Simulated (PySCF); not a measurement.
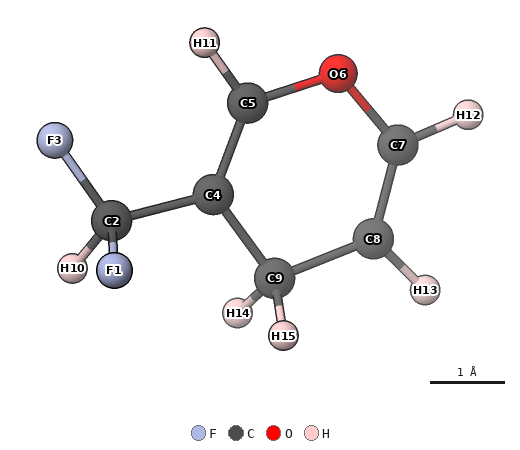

**Figure 1.** The structure (ball-and-stick view, seen at a tilt; atoms are numbered from 1 in the order of the input). Bond lengths as drawn: C–C 1.32 to 1.51 Å, C–F 1.35 to 1.36 Å, C–H 1.08 to 1.10 Å and C–O 1.35 to 1.37 Å.

Run report: C6H6F2O, NMR shielding calculation

System: C6H6F2O.
Method: GIAO PBE/cc-pVDZ NMR shielding, non-relativistic, gas phase (PySCF 2.14.0).

Some settings of this run were made unusual or wrong on purpose. The geometry comes from this level: GFN2-xTB. Figures and captions count atoms from 1; the log counts them from 0 in places.

Input file
```
{"job": {"kind": "nmr", "xc": "PBE", "basis": "cc-pVDZ", "pop": true, "scf": {"level_shift": 0.9, "max_cycle": 96}}, "charge": 0, "multiplicity": 1}
F      2.475657    -0.608851    -1.190198
C      2.065948     0.037404    -0.060303
F      2.704821     1.230839    -0.064922
C      0.575762     0.183650    -0.038550
C     -0.010970     1.349557    -0.293888
O     -1.345006     1.563757    -0.293710
C     -2.128175     0.477075    -0.013387
C     -1.675231    -0.739357     0.241954
C     -0.209321    -1.071900     0.251361
H      2.448029    -0.546010     0.794862
H      0.540316     2.253019    -0.509825
H     -3.173791     0.742638    -0.026548
H     -2.367222    -1.536820     0.455524
H      0.080362    -1.487096     1.226154
H      0.014408    -1.839915    -0.500438
```

The first line tells a small driver script what to run in PySCF; the rest is the geometry in Å.

Hardware: 1 CPU thread, shared host.

Launch command:
```bash
OMP_NUM_THREADS=1 python <driver script> task.json out
```

Log
```
final grid: 133896 points
cycle   1  E = -506.2366297661  dE =  1.593e+00  |g| = 1.207e+00  |ddm| = 7.103e+00
cycle   2  E = -506.5107376975  dE = -2.741e-01  |g| = 5.939e-01  |ddm| = 2.321e+00
cycle   3  E = -506.5597690164  dE = -4.903e-02  |g| = 2.412e-01  |ddm| = 6.924e-01
cycle   4  E = -506.5699173558  dE = -1.015e-02  |g| = 1.063e-01  |ddm| = 3.360e-01
cycle   5  E = -506.5722331135  dE = -2.316e-03  |g| = 4.022e-02  |ddm| = 1.375e-01
cycle   6  E = -506.5727324776  dE = -4.994e-04  |g| = 2.043e-02  |ddm| = 6.975e-02
cycle   7  E = -506.5729109812  dE = -1.785e-04  |g| = 1.216e-02  |ddm| = 4.218e-02
cycle   8  E = -506.5729878048  dE = -7.682e-05  |g| = 8.091e-03  |ddm| = 2.681e-02
cycle   9  E = -506.5730261749  dE = -3.837e-05  |g| = 5.735e-03  |ddm| = 1.758e-02
cycle  10  E = -506.5730473789  dE = -2.120e-05  |g| = 4.228e-03  |ddm| = 1.190e-02
cycle  11  E = -506.5730593133  dE = -1.193e-05  |g| = 3.402e-03  |ddm| = 8.495e-03
cycle  12  E = -506.5730667425  dE = -7.429e-06  |g| = 2.680e-03  |ddm| = 6.073e-03
cycle  13  E = -506.5730712357  dE = -4.493e-06  |g| = 2.225e-03  |ddm| = 4.567e-03
cycle  14  E = -506.5730740924  dE = -2.857e-06  |g| = 1.859e-03  |ddm| = 3.429e-03
cycle  15  E = -506.5730759712  dE = -1.879e-06  |g| = 1.499e-03  |ddm| = 2.648e-03
cycle  16  E = -506.5730771615  dE = -1.190e-06  |g| = 1.246e-03  |ddm| = 2.069e-03
cycle  17  E = -506.5730779466  dE = -7.851e-07  |g| = 1.022e-03  |ddm| = 1.614e-03
cycle  18  E = -506.5730784548  dE = -5.081e-07  |g| = 8.371e-04  |ddm| = 1.294e-03
cycle  19  E = -506.5730787882  dE = -3.334e-07  |g| = 6.966e-04  |ddm| = 1.017e-03
cycle  20  E = -506.5730790111  dE = -2.229e-07  |g| = 5.646e-04  |ddm| = 8.163e-04
cycle  21  E = -506.5730791570  dE = -1.460e-07  |g| = 4.631e-04  |ddm| = 6.551e-04
cycle  22  E = -506.5730792531  dE = -9.606e-08  |g| = 3.785e-04  |ddm| = 5.275e-04
cycle  23  E = -506.5730793162  dE = -6.305e-08  |g| = 3.126e-04  |ddm| = 4.226e-04
cycle  24  E = -506.5730793581  dE = -4.198e-08  |g| = 2.565e-04  |ddm| = 3.432e-04
cycle  25  E = -506.5730793860  dE = -2.783e-08  |g| = 2.078e-04  |ddm| = 2.769e-04
cycle  26  E = -506.5730794043  dE = -1.836e-08  |g| = 1.701e-04  |ddm| = 2.226e-04
cycle  27  E = -506.5730794164  dE = -1.207e-08  |g| = 1.399e-04  |ddm| = 1.801e-04
cycle  28  E = -506.5730794245  dE = -8.128e-09  |g| = 1.130e-04  |ddm| = 1.459e-04
cycle  29  E = -506.5730794299  dE = -5.345e-09  |g| = 9.194e-05  |ddm| = 1.187e-04
cycle  30  E = -506.5730794334  dE = -3.516e-09  |g| = 7.606e-05  |ddm| = 9.584e-05
cycle  31  E = -506.5730794357  dE = -2.341e-09  |g| = 6.249e-05  |ddm| = 7.773e-05
cycle  32  E = -506.5730794373  dE = -1.563e-09  |g| = 5.118e-05  |ddm| = 6.311e-05
cycle  33  E = -506.5730794383  dE = -1.042e-09  |g| = 4.191e-05  |ddm| = 5.132e-05
cycle  34  E = -506.5730794390  dE = -6.874e-10  |g| = 3.429e-05  |ddm| = 4.172e-05
cycle  35  E = -506.5730794395  dE = -4.658e-10  |g| = 2.799e-05  |ddm| = 3.401e-05
level shift removed, Fock matrix diagonalised once more
converged SCF energy = -506.5730794395

GIAO shielding tensors (ppm)
atom      isotropic    diamagn.    paramagn.     s11        s22        s33       span
  0 F      305.645     471.091    -165.446    218.914    334.653    363.368    144.454
  1 C       75.811     245.716    -169.905     55.309     81.190     90.932     35.622
  2 F      324.640     471.003    -146.363    225.475    345.274    403.170    177.695
  3 C       85.424     261.001    -175.577      8.950     92.804    154.518    145.568
  4 C       58.392     258.312    -199.919    -23.909     74.592    124.493    148.403
  5 O      172.935     395.001    -222.066     60.937    111.873    345.995    285.057
  6 C       58.577     254.098    -195.521    -27.468     83.013    120.186    147.654
  7 C       93.644     254.731    -161.086      9.995    103.262    167.676    157.681
  8 C      168.262     251.595     -83.333    154.051    171.434    179.300     25.248
  9 H       25.441      29.139      -3.699     23.343     24.694     28.284      4.941
 10 H       24.956      32.870      -7.915     21.877     24.136     28.854      6.977
 11 H       25.356      29.376      -4.020     22.991     25.561     27.515      4.525
 12 H       26.916      30.114      -3.198     25.423     26.930     28.395      2.971
 13 H       28.779      31.123      -2.344     25.155     27.632     33.552      8.397
 14 H       28.574      31.079      -2.505     24.477     28.073     33.172      8.694
```

Outcome

- outcome: converged
- total energy: −506.573079 hartree
- HOMO: −5.16 eV
- LUMO: −1.18 eV
- dipole moment: 2.11 D
- isotropic shielding, F: 305.6 to 324.6 ppm
- isotropic shielding, C: 58.4 to 168.3 ppm
- isotropic shielding, O: 172.9 ppm
- isotropic shielding, H: 25.0 to 28.8 ppm
- wall time: 59 s
- peak memory: 0.59 GiB

Some settings of this run were drawn to be unusual or wrong. It converged; results that depend on the unusual settings are not reference values.

Hardware: one thread of Arm Neoverse V2. The machine was shared with other jobs.
